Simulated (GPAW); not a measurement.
# CO in line between two Sn chains: relaxation, then transmission at several levels

Aim: the conductance of CO in line between two Sn chains after relaxation, and whether geometry, basis or functional moves it most.

Calculated with GPAW 26.7.0; GPAW LCAO, PAW setups; relaxation of the junction within the symmetry of its start, lead ends held, in the first sound run; inputs show where later runs differ.

### 1. Set-up

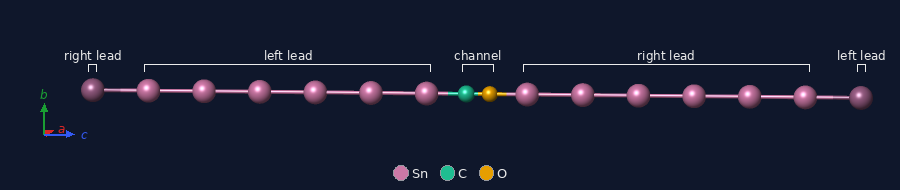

The cell as given, from the side, with the c axis across the page (tin pink, carbon teal, oxygen orange). Some periodic images of atoms are drawn too.

The cell holds 14 atoms: 12 Sn, 1 C and 1 O. Its edges and angles: a = 9.000 Å, b = 9.000 Å, c = 35.224 Å, α = 90.0°, β = 90.0°, γ = 90.0°. Regions: left lead, 6 atoms (6 Sn); channel, 2 atoms (1 C and 1 O); right lead, 6 atoms (6 Sn). Vacuum lies along a and b. The structure is stacked along c, and the current runs across the ab planes.

### 2. Relaxation

Transmission follows bond lengths closely, so the atoms between the held lead ends are relaxed first, within whatever symmetry the start has.

File run.py:

```python
import json
from ase import Atoms
from ase.constraints import FixAtoms
from ase.optimize import BFGS
from gpaw import GPAW, FermiDirac

device = Atoms(
    ['Sn', 'Sn', 'Sn', 'Sn', 'Sn', 'Sn', 'C', 'O', 'Sn', 'Sn', 'Sn', 'Sn', 'Sn', 'Sn'],
    positions=[
        [4.50000, 4.50000, 1.37500],
        [4.50000, 4.50000, 4.12500],
        [4.50000, 4.50000, 6.87500],
        [4.50000, 4.50000, 9.62500],
        [4.50000, 4.50000, 12.37500],
        [4.50000, 4.50000, 15.12500],
        [4.50000, 4.50000, 17.08690],
        [4.50000, 4.50000, 18.24690],
        [4.50000, 4.50000, 20.09870],
        [4.50000, 4.50000, 22.84870],
        [4.50000, 4.50000, 25.59870],
        [4.50000, 4.50000, 28.34870],
        [4.50000, 4.50000, 31.09870],
        [4.50000, 4.50000, 33.84870]],
    cell=[[9.0, 0.0, 0.0], [0.0, 9.0, 0.0], [0.0, 0.0, 35.2237]],
    pbc=True)

device.set_constraint(FixAtoms([0, 1, 2, 3, 4, 9, 10, 11, 12, 13]))
device.calc = GPAW(mode='lcao', basis='dzp', xc='PBE', h=0.18,
                   kpts={'size': (1, 1, 2), 'gamma': True},
                   symmetry={'tolerance': 1e-3, 'extra_ids': [1, 1, 1, 1, 1, 0, 0, 0, 0, 1, 1, 1, 1, 1]},
                   occupations=FermiDirac(0.1), maxiter=250,
                   mixer=dict(beta=0.1, nmaxold=8, weight=100.0),
                   convergence=dict(density=0.0001), txt='relax.txt')
path = []
opt = BFGS(device, maxstep=0.15)
opt.attach(lambda: path.append((device.get_potential_energy(), device.positions.tolist(), device.get_forces().tolist())))
relaxed = bool(opt.run(fmax=0.05, steps=50))
json.dump(dict(relaxed=relaxed, path=path, positions=device.positions.tolist(), moments=device.get_magnetic_moments().tolist(),
               forces=device.get_forces(apply_constraint=False).tolist()), open('result.json', 'w'))
```

On the command line:

```
$ OMP_NUM_THREADS=1 OPENBLAS_NUM_THREADS=1 python run.py
```

Output:

```text
Step          Energy          fmax
BFGS:    0      -38.361442        7.793457
BFGS:    1      -38.755237        5.578001
BFGS:    2      -39.160423        1.854965
BFGS:    3      -39.270744        0.857392
BFGS:    4      -39.303378        0.575796
BFGS:    5      -39.314349        0.444805
BFGS:    6      -39.329892        0.624805
BFGS:    7      -39.343339        0.536021
BFGS:    8      -39.366144        0.175900
BFGS:    9      -39.367729        0.063393
BFGS:   10      -39.368224        0.045136
```

Wall time 8.3 min (1 thread of Arm Neoverse V1, shared host); peak memory 1.5 GiB.

Step by step:

```
step  energy less that of the first step (eV)  largest force (eV/Å)
   1                                   0.0000                7.7935
   2                                  -0.3986                5.5780
   3                                  -0.8003                1.8550
   4                                  -0.9080                0.8574
   5                                  -0.9404                0.5758
   6                                  -0.9516                0.4448
   7                                  -0.9679                0.6248
   8                                  -0.9820                0.5360
   9                                  -1.0059                0.1759
  10                                  -1.0081                0.0634
  11                                  -1.0084                0.0451
```

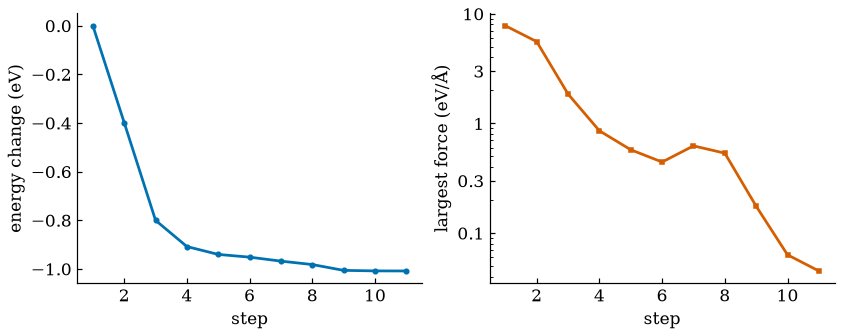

Energy and largest force along the relaxation.

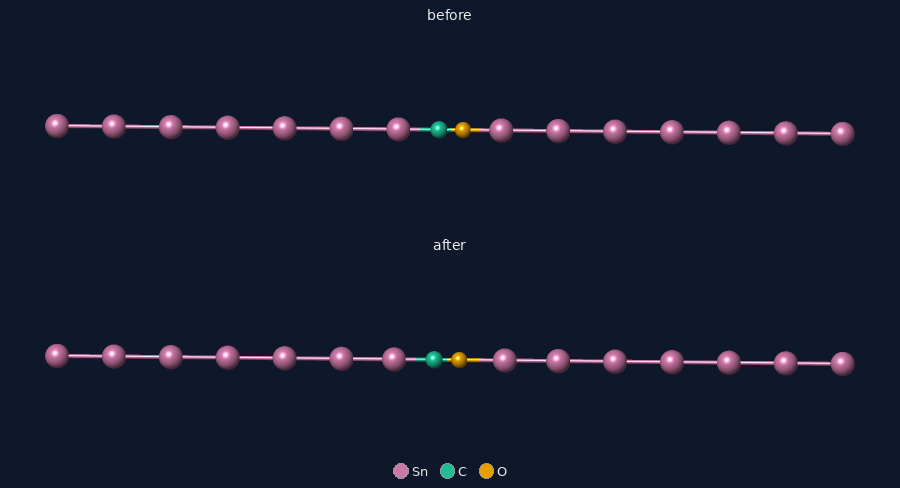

Before and after, at one scale.

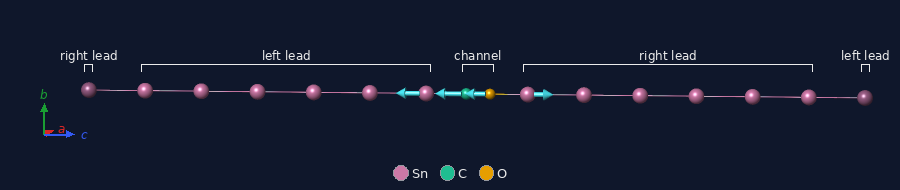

Displacements in the relaxation, exaggerated; the longest in the cell stands for 0.23 Å. Some periodic images of atoms are drawn too.

The atoms that moved most (Å):

```
atom     dx     dy      dz  length
  C7  0.000  0.000  -0.232   0.232
 Sn6  0.000  0.000  -0.210   0.210
  O8  0.000  0.000  -0.183   0.183
 Sn9  0.000  0.000   0.171   0.171
```

The relaxation lowered the energy of the cell by 1.01 eV (energies extrapolated to zero smearing; the optimiser's log prints free energies). The largest force left on a free atom is 0.045 eV/Å.

### 3. Double-zeta polarised basis

The script solves lead and junction separately, takes H and S in the orbital basis, and joins semi-infinite leads through their self-energies; the dzp basis is the working standard.

This step: GPAW LCAO, PAW setups; Landauer transmission from Green's functions with principal layers (ASE), zero bias (GPAW 26.7.0).

File run.py:

```python
import json
import numpy as np
from ase import Atoms
from ase.transport.calculators import TransportCalculator
from gpaw import GPAW, FermiDirac
from gpaw.lcao.tools import get_lcao_hamiltonian
from scipy.linalg import eigh

# The junction with lead layers at both ends, along the third cell vector
device = Atoms(
    ['Sn', 'Sn', 'Sn', 'Sn', 'Sn', 'Sn', 'C', 'O', 'Sn', 'Sn', 'Sn', 'Sn', 'Sn', 'Sn'],
    positions=[
        [4.50000, 4.50000, 1.37500],
        [4.50000, 4.50000, 4.12500],
        [4.50000, 4.50000, 6.87500],
        [4.50000, 4.50000, 9.62500],
        [4.50000, 4.50000, 12.37500],
        [4.50000, 4.50000, 14.91450],
        [4.50000, 4.50000, 16.85468],
        [4.50000, 4.50000, 18.06426],
        [4.50000, 4.50000, 20.26940],
        [4.50000, 4.50000, 22.84870],
        [4.50000, 4.50000, 25.59870],
        [4.50000, 4.50000, 28.34870],
        [4.50000, 4.50000, 31.09870],
        [4.50000, 4.50000, 33.84870]],
    cell=[[9.0, 0.0, 0.0], [0.0, 9.0, 0.0], [0.0, 0.0, 35.2237]],
    pbc=True)

# One principal layer of the lead: the first 3 atoms of the device
lead = Atoms(
    ['Sn', 'Sn', 'Sn'],
    positions=[
        [4.50000, 4.50000, 1.37500],
        [4.50000, 4.50000, 4.12500],
        [4.50000, 4.50000, 6.87500]],
    cell=[[9.0, 0.0, 0.0], [0.0, 9.0, 0.0], [0.0, 0.0, 8.25]],
    pbc=True)

settings = dict(mode='lcao', basis='dzp', xc='PBE', h=0.18,
                occupations=FermiDirac(0.1), maxiter=250,
                mixer=dict(beta=0.1, nmaxold=8, weight=100.0),
                convergence=dict(density=0.0001))
energies = np.arange(-2, 2 + 1e-9, 0.025)
eta = 0.0001
n1, n2 = 1, 1
# k and -k transmit alike, so half of the mesh across the current serves
mesh = [(i, j) for i in range(n1) for j in range(n2) if (i, j) <= (-i % n1, -j % n2)]
weights = np.array([1 if (i, j) == (-i % n1, -j % n2) else 2 for i, j in mesh]) / (n1 * n2)

# [... helper functions left out ...]
fermi_lead = ground_state(lead, (1, 1, 14), 'lead.txt')
fermi_device = ground_state(device, (1, 1, 2), 'device.txt')
# [... loop over the mesh left out, but for ...]
        # Shift the lead onto the potential of the device's first layer
        shift = ((H[:, 0, 0] - H0[:, 0, 0]) / S0[0, 0]).real.mean()
# [...]
kT = 8.617333e-5 * 300
bias = [0.1, 0.2, 0.5, 1.0, 1.5, 2.0]
# [... integrals and printing left out ...]
```

Output:

```text
basis functions: device 302, principal layer 69
Fermi level: lead -2.9469 eV, device -2.9513 eV; lead shifted by -0.0005 eV
largest coupling past the next layer 3.84e-07 eV, largest misfit of the first layer 0.050 eV
  E-E_F (eV)   T (one spin)  [channel counts left out]
    -2.000    4.9806e-02
    -1.975    5.0612e-02
    -1.950    5.1399e-02
    -1.925    5.2168e-02
    -1.900    5.2921e-02
    -1.875    5.3659e-02
    -1.850    5.4383e-02
    -1.825    5.5093e-02
    -1.800    5.5792e-02
    -1.775    5.6480e-02
    -1.750    5.7157e-02
    -1.725    5.7824e-02
    -1.700    5.8482e-02
    -1.675    5.9132e-02
    -1.650    5.9774e-02
    -1.625    6.0409e-02
[...]
1.825    7.2813e-01
     1.850    7.2764e-01
     1.875    7.2714e-01
     1.900    7.2662e-01
     1.925    7.2603e-01
     1.950    7.2536e-01
     1.975    7.2459e-01
     2.000    7.2371e-01
conductance at 300 K: 1.315 G0 a cell; thermopower 1.494 uV/K
current from the zero-bias T(E) at 0.1 V: 10.173 uA
current from the zero-bias T(E) at 0.2 V: 20.25 uA
current from the zero-bias T(E) at 0.5 V: 49.125 uA
current from the zero-bias T(E) at 1.0 V: 91.688 uA
current from the zero-bias T(E) at 1.5 V: 130.4 uA
current from the zero-bias T(E) at 2.0 V: 153.04 uA
```

Elapsed: 1.8 min, on 1 thread; peak memory 1.7 GiB.

Numbers from this step:

```yaml
conductance: 1.315 G₀
largest_coupling_past_the_next_principal_layer: 3.84e-7 eV
largest_misfit_of_the_first_principal_layer: 0.05042 eV
shift_that_aligns_the_lead: -5.49e-4 eV
basis_functions_of_the_junction: 302
basis_functions_of_a_principal_layer: 69
transmission_at_the_fermi_level_one_spin: 1.321
```

One spin. The transmission, zone mean by energy, zero at the Fermi level:

```
energy (eV)  transmission, zone mean
     -2.000                   0.0498
     -1.800                   0.0558
     -1.600                   0.0610
     -1.400                   0.0659
     -1.200                   0.0705
     -1.000                   0.0750
     -0.800                    0.503
     -0.600                     1.08
     -0.400                     1.07
     -0.200                     1.26
     -0.050                     1.33
      0.000                     1.32
      0.200                     1.20
      0.400                     1.07
      0.600                     1.00
      0.800                    0.957
      1.000                    0.895
      1.200                    0.823
      1.400                    0.767
      1.600                    0.738
      1.800                    0.729
      2.000                    0.724
```

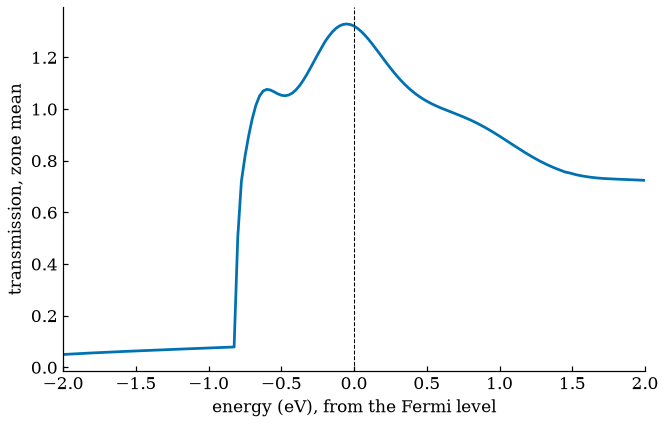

Transmission, zone mean, plotted against energy.

Not self-consistent under bias; the bias window is split evenly. Current through one cell, from the zero-bias transmission against bias:

```
bias (V)  current through one cell, from the zero-bias transmission (μA)
   0.100                                                            10.2
   0.200                                                            20.3
   0.500                                                            49.1
   1.000                                                            91.7
   1.500                                                             130
   2.000                                                             153
```

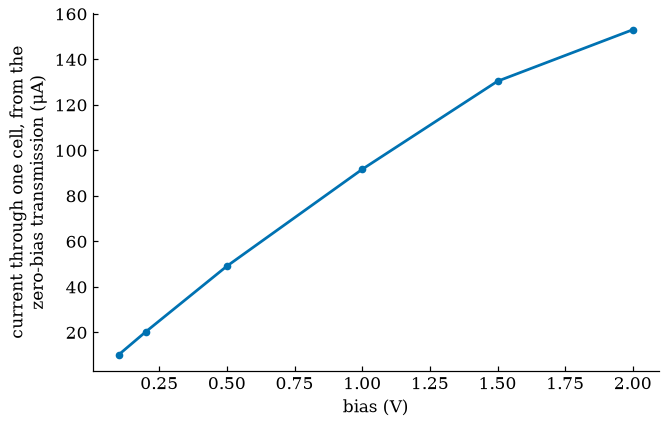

Current through one cell, from the zero-bias transmission against bias.

The transmission of the three most open eigenchannels by energy, zero at the Fermi level:

```
energy (eV)  channel 1  channel 2  channel 3
     -2.000     0.0498          0          0
     -1.500     0.0635          0          0
     -1.000     0.0750          0          0
     -0.500      0.484      0.484     0.0853
      0.000      0.614      0.614     0.0928
      0.500      0.467      0.467     0.0955
      1.000      0.400      0.400     0.0953
      1.500      0.327      0.327     0.0955
      2.000      0.313      0.313     0.0973
```

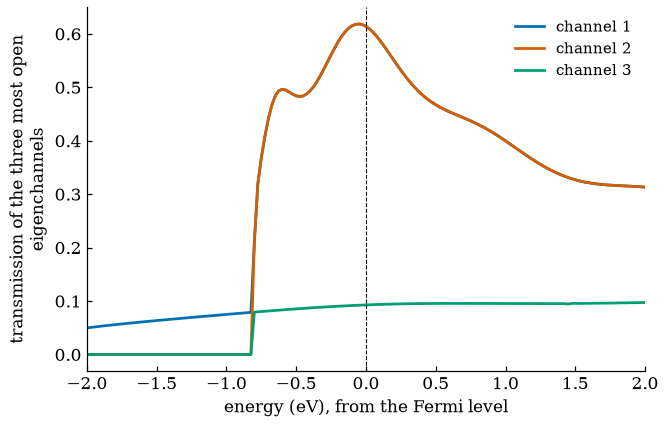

Transmission of the three most open eigenchannels, plotted against energy.

Couplings past the next layer reach 3.8e-7 eV, small enough to drop; the matrix elements of the cell's first layer differ from the bulk lead's by up to 0.050 eV. That layer keeps its own values in the calculation, and only beyond it is the lead taken as perfect. The Fermi levels of lead and junction count from different zeros of potential, one for each periodic cell; with both set to zero, the small remaining shift is what aligns them. By hand: G = 1.315 × 77.48 μS = 102 μS, a resistance of 9.81 kΩ; at 0.1 V a linear junction would pass 10.2 μA, and the integral over the bias window gives 10.2 μA.

### 4. Single-zeta polarised basis

The second zeta is dropped, the polarisation orbitals stay.

Changes to run.py since step 3:

```diff
@@ -39,3 +39,3 @@
 
-settings = dict(mode='lcao', basis='dzp', xc='PBE', h=0.18,
+settings = dict(mode='lcao', basis='szp(dzp)', xc='PBE', h=0.18,
                 occupations=FermiDirac(0.1), maxiter=250,
```

Output:

```text
basis functions: device 186, principal layer 42
Fermi level: lead -3.2112 eV, device -3.2517 eV; lead shifted by -0.0082 eV
largest coupling past the next layer 3.63e-07 eV, largest misfit of the first layer 0.059 eV
  E-E_F (eV)   T (one spin)  [channel counts left out]
    -2.000    4.6893e-02
    -1.975    4.7885e-02
    -1.950    4.8856e-02
    -1.925    4.9808e-02
    -1.900    5.0742e-02
    -1.875    5.1660e-02
    -1.850    5.2562e-02
    -1.825    5.3450e-02
    -1.800    5.4325e-02
    -1.775    5.5187e-02
    -1.750    5.6038e-02
    -1.725    5.6878e-02
    -1.700    5.7708e-02
    -1.675    5.8528e-02
    -1.650    5.9340e-02
    -1.625    6.0144e-02
[...]
1.825    7.3019e-01
     1.850    7.2982e-01
     1.875    7.2950e-01
     1.900    7.2920e-01
     1.925    7.2889e-01
     1.950    7.2854e-01
     1.975    7.2815e-01
     2.000    7.2769e-01
conductance at 300 K: 1.3791 G0 a cell; thermopower 1.013 uV/K
current from the zero-bias T(E) at 0.1 V: 10.668 uA
current from the zero-bias T(E) at 0.2 V: 21.239 uA
current from the zero-bias T(E) at 0.5 V: 51.558 uA
current from the zero-bias T(E) at 1.0 V: 96.357 uA
current from the zero-bias T(E) at 1.5 V: 136.06 uA
current from the zero-bias T(E) at 2.0 V: 158.37 uA
```

Elapsed: 78 s, on 1 thread; peak memory 1.6 GiB.

This step gave:

```yaml
conductance: 1.379 G₀
largest_coupling_past_the_next_principal_layer: 3.63e-7 eV
largest_misfit_of_the_first_principal_layer: 0.05891 eV
shift_that_aligns_the_lead: -0.008203 eV
basis_functions_of_the_junction: 186
basis_functions_of_a_principal_layer: 42
transmission_at_the_fermi_level_one_spin: 1.385
```

One spin. Transmission, zone mean against energy, zero at the Fermi level:

```
energy (eV)  transmission, zone mean
     -2.000                   0.0469
     -1.800                   0.0543
     -1.600                   0.0609
     -1.400                   0.0671
     -1.200                   0.0729
     -1.000                   0.0785
     -0.800                   0.0839
     -0.600                     1.10
     -0.400                     1.12
     -0.200                     1.31
     -0.050                     1.39
      0.000                     1.39
      0.200                     1.27
      0.400                     1.14
      0.600                     1.06
      0.800                    0.997
      1.000                    0.918
      1.200                    0.834
      1.400                    0.772
      1.600                    0.740
      1.800                    0.731
      2.000                    0.728
```

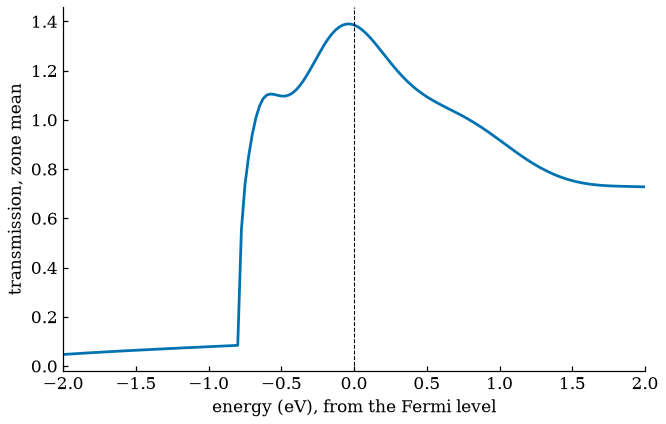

Transmission, zone mean, plotted against energy.

Not self-consistent under bias; the bias window is split evenly. Current through one cell, from the zero-bias transmission against bias:

```
bias (V)  current through one cell, from the zero-bias transmission (μA)
   0.100                                                            10.7
   0.200                                                            21.2
   0.500                                                            51.6
   1.000                                                            96.4
   1.500                                                             136
   2.000                                                             158
```

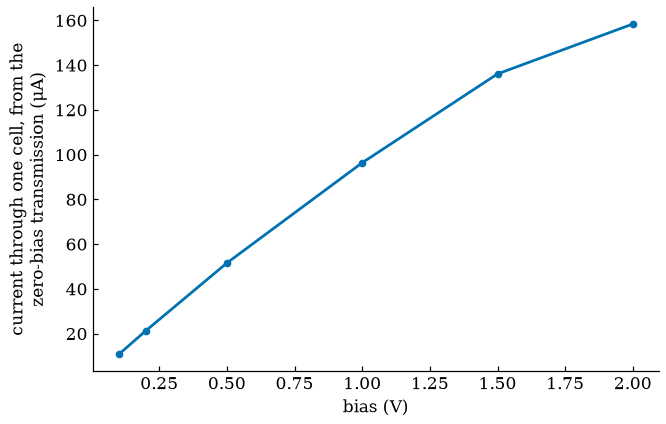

Current through one cell, from the zero-bias transmission, plotted against bias.

The transmission of the three most open eigenchannels by energy, zero at the Fermi level:

```
energy (eV)  channel 1  channel 2  channel 3
     -2.000     0.0469          0          0
     -1.800     0.0543          0          0
     -1.600     0.0609          0          0
     -1.400     0.0671          0          0
     -1.200     0.0729          0          0
     -1.000     0.0785          0          0
     -0.800     0.0839     1.5e-6     1.5e-6
     -0.600      0.506      0.506     0.0890
     -0.400      0.514      0.514     0.0938
     -0.200      0.606      0.606     0.0980
      0.000      0.642      0.642      0.102
      0.200      0.582      0.582      0.105
      0.400      0.515      0.515      0.107
      0.600      0.476      0.476      0.109
      0.800      0.444      0.444      0.110
      1.000      0.403      0.403      0.111
      1.200      0.361      0.361      0.111
      1.400      0.330      0.330      0.112
      1.600      0.313      0.313      0.113
      1.800      0.308      0.308      0.115
      2.000      0.306      0.306      0.116
```

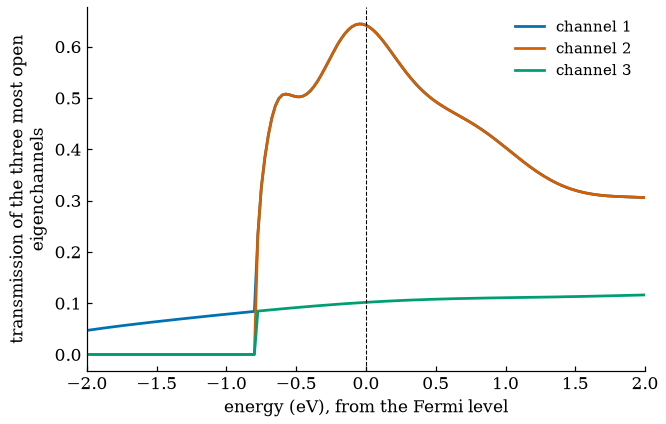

Transmission of the three most open eigenchannels against energy.

The conductance, 1.38 G₀, lies 4.9 % above that of the dzp run.

### 5. GPAW, sz: basis = "sz(dzp)"

The minimal basis is the cheapest rung: no second zeta and no polarisation.

Changes to run.py since step 4:

```diff
@@ -39,3 +39,3 @@
 
-settings = dict(mode='lcao', basis='szp(dzp)', xc='PBE', h=0.18,
+settings = dict(mode='lcao', basis='sz(dzp)', xc='PBE', h=0.18,
                 occupations=FermiDirac(0.1), maxiter=250,
```

Output:

```text
basis functions: device 116, principal layer 27
Fermi level: lead -3.0928 eV, device -3.1381 eV; lead shifted by 0.0085 eV
largest coupling past the next layer 4.07e-07 eV, largest misfit of the first layer 0.072 eV
  E-E_F (eV)   T (one spin)  [channel counts left out]
    -2.000    5.5166e-02
    -1.975    5.6017e-02
    -1.950    5.6854e-02
[...]
1.975    7.3691e-01
     2.000    7.3730e-01
conductance at 300 K: 1.4494 G0 a cell; thermopower 1.093 uV/K
current from the zero-bias T(E) at 0.1 V: 11.215 uA
current from the zero-bias T(E) at 0.2 V: 22.343 uA
current from the zero-bias T(E) at 0.5 V: 54.444 uA
current from the zero-bias T(E) at 1.0 V: 102.07 uA
current from the zero-bias T(E) at 1.5 V: 145.81 uA
current from the zero-bias T(E) at 2.0 V: 173.63 uA
```

Elapsed: 59 s, on 1 thread; peak memory 1.5 GiB.

This step gave:

| Property | Result |
| --- | --- |
| conductance | 1.449 G₀ |
| largest coupling past the next principal layer | 4.07e-7 eV |
| largest misfit of the first principal layer | 0.07172 eV |
| shift that aligns the lead | 0.008519 eV |
| basis functions of the junction | 116 |
| basis functions of a principal layer | 27 |
| transmission at the Fermi level (one spin) | 1.455 |

One spin. Table of transmission, zone mean by energy, zero at the Fermi level:

```
energy (eV)  transmission, zone mean
    -2.0000                   0.0552
    -1.7500                   0.0632
    -1.5000                   0.0706
    -1.2500                   0.0777
    -1.0000                   0.0846
    -0.7500                     1.04
    -0.5000                     1.14
    -0.2500                     1.34
    -0.0500                     1.46
     0.0000                     1.45
     0.2500                     1.31
     0.5000                     1.17
     0.7500                     1.09
     1.0000                    0.978
     1.2500                    0.855
     1.5000                    0.769
     1.7500                    0.737
     2.0000                    0.737
```

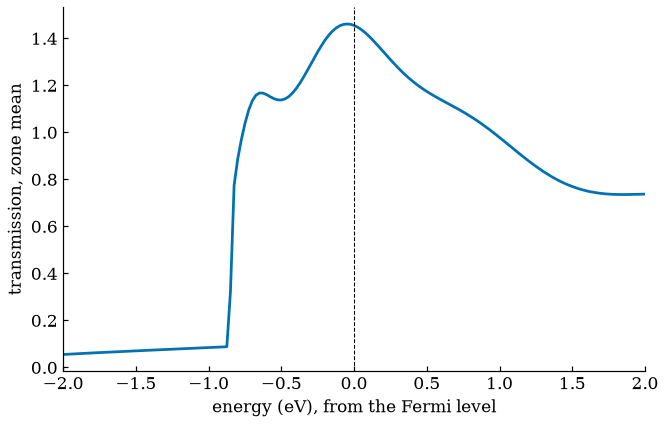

Transmission, zone mean, plotted against energy.

The conductance, 1.45 G₀, lies 10 % above that of the dzp run.

(Part 1 of 2 ends here.)

[Logs are printed without paths, hosts, clocks, repeated set-up lines and the standing remarks that a program may print on its own settings, such as how far it seeks lower states.]

[Hosts, paths, dates, database ids (printed as entryN), source tags and the programs' standing remarks are cut or masked in the printed files.]
